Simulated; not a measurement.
# ScAlN₂: crystal structure

ScAlN₂ (space group P4/mmm, No. 123), a = 3.034 Å and c = 4.310 Å. The picture shows the structure after relaxing cell and atoms with PBEsol.

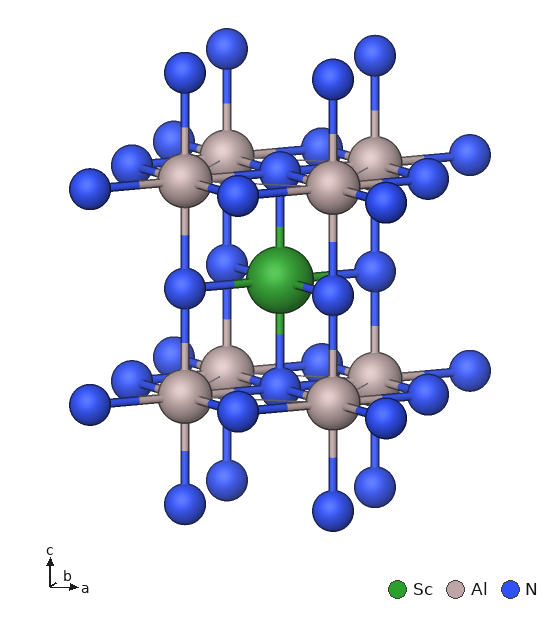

Atoms beyond the cell are drawn where they complete the neighbours of those inside.

## Read from the plot

1. How many N atoms surround each Sc, and how are they arranged?
2. How many N atoms surround each Al, and how are they arranged?

## Answers

1. Six N, at the corners of an octahedron, 2.15 Å away.
2. Six N, at the corners of an octahedron, 2.15 Å away.

This arrangement was built for the calculation; it isn't taken from a measured crystal.

The run (cell relaxation, PBEsol, ScAlN2, 8 atoms, k-mesh 6×6×6, cutoff 420 eV) took 4.3 s on 4 threads of Arm Neoverse V1, shared host.
